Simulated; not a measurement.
# Relaxation around N on the P site in InP

N on the P site in InP, a crystal with space group F4̄3m: charge state −1, in a supercell of 54 atoms whose total spin moment was set to 1 μB. The atoms were relaxed with r²SCAN.

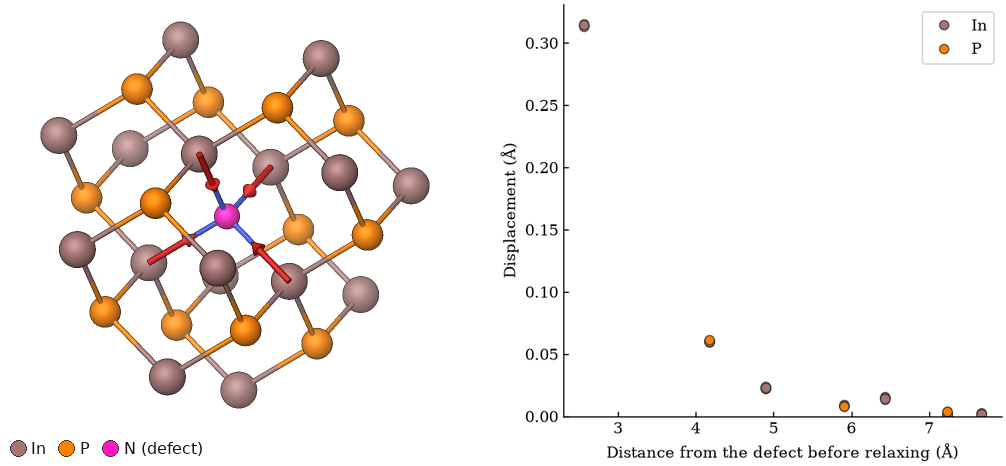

Left: the surroundings of the defect before relaxing, with arrows 5 times as long as the displacements. Right: how far each other atom moves.

The nearest neighbours of the N atom are four In. Their distance from it shrinks from 2.56 to 2.24 Å on average. The largest displacement of another atom is 0.32 Å; beyond 6.3 Å, half the shortest distance between a defect and its periodic image, no atom moves by more than 0.02 Å.

The run (relaxation of atoms, r2SCAN, spin-polarised, In27P26N, 54 atoms, charge -1, k-mesh 2×2×2, cutoff 500 eV) took 24 min on 4 threads of Arm Neoverse V2, shared host.
